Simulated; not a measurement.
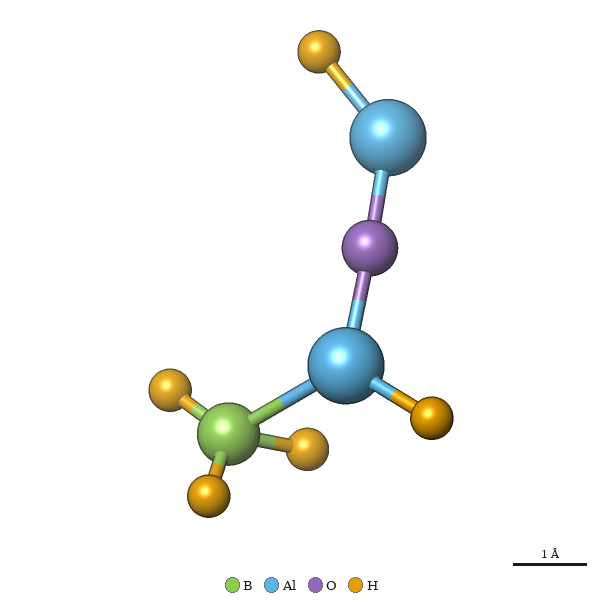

Ball-and-stick drawing of a structure. Every bond is drawn as one stick, whatever its order.

Computed geometry: PBE0-D4/def2-TZVP optimisation. No frequency run is at hand to confirm it as a minimum.

Describe the molecule.

Formula Al₂BH₅O. The point group is C1. Coordination, clear cases only: 1 O linear; 1 Al bent.

The parts below concern this one geometry. Atoms keep their numbers from picture to picture.

## Shape

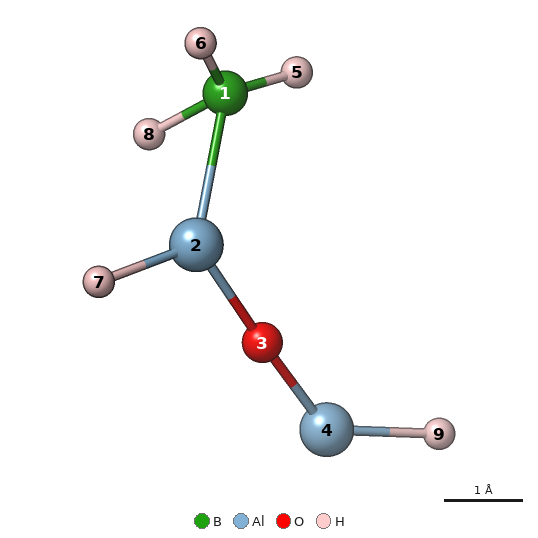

The atoms are numbered. No frequency run is at hand to confirm it as a minimum.

Which atoms are bonded, and how long are the bonds?

| bond | length (Å) |
| --- | --- |
| B1–Al2 | 2.089 |
| B1–H5 | 1.193 |
| B1–H6 | 1.203 |
| B1–H8 | 1.258 |
| Al2–O3 | 1.735 |
| Al2–H7 | 1.590 |
| O3–Al4 | 1.647 |
| Al4–H9 | 1.592 |

## Electronic properties

No frequency run is at hand to confirm it as a minimum. Level of theory: RKS PBE0-D4/def2-TZVPP.

What does the calculation give?

- HOMO energy (Kohn–Sham orbital): −5.23 eV
- LUMO energy (Kohn–Sham orbital): −3.87 eV
- HOMO–LUMO gap: 1.36 eV
- dispersion correction: −14.1 kJ/mol

## Dipole moment

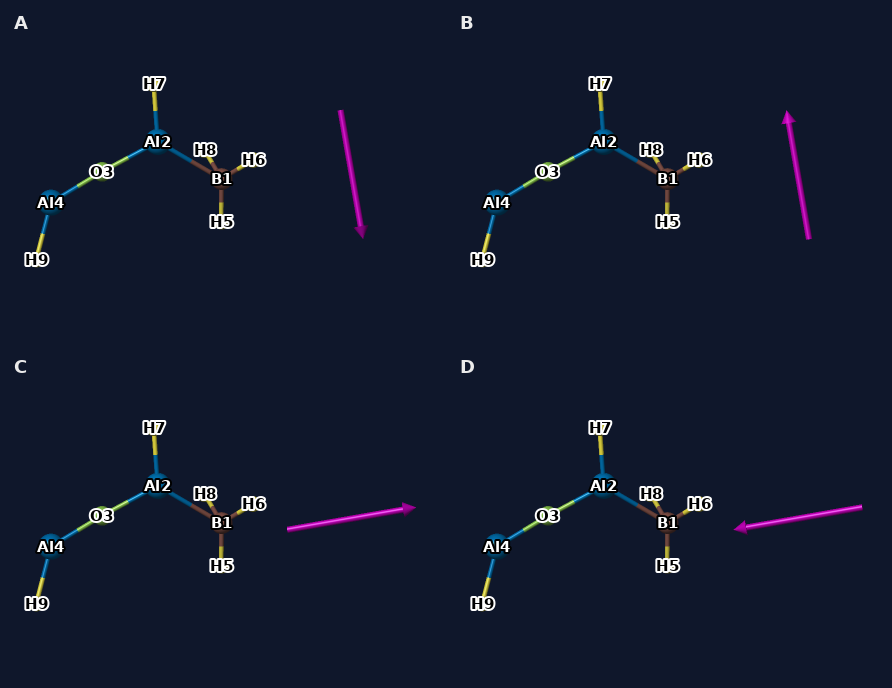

The same molecule four times, each with an arrow. No frequency run is at hand to confirm it as a minimum. Properties computed with RKS PBE0-D4/def2-TZVP.

Question: Which arrow points along the dipole moment, from the negative to the positive end?

Answer: D. The dipole moment is 5.89 D; it points from the side of H6 to the side of H9 (the outermost atoms at the two ends).

## Charges

The questions are on Mulliken charges. No frequency run is at hand to confirm it as a minimum. Properties computed with RKS PBE0-D4/def2-TZVP.

Question: Which atom carries the highest charge (most positive or least negative)?

Answer: Al4 (0.36 e).

Question: And the lowest?

Answer: B1 (−0.31 e).

Give the Mulliken charges atom by atom.

```tsv
atom	value (e)
B1	−0.31
Al2	0.24
O3	−0.21
Al4	0.36
H5	0.00
H6	0.02
H7	−0.10
H8	0.03
H9	−0.03
```

Mulliken values depend strongly on the basis set and can even reverse the polarity of a bond.

Wall times with 9 atoms in the input: PBE0-D4/def2-TZVPP, 3.6 s; PBE0-D4/def2-TZVP, 45 s. They ran on 2 threads of Arm Neoverse V2. Launch command: `dft run in.yaml --threads 2 --pin off --events-out ev --progress --plain --max-ram 4352MiB`. The times give a sense of scale, and aren't a controlled comparison. The hosts were shared, so the times are rough. The program was a development build.
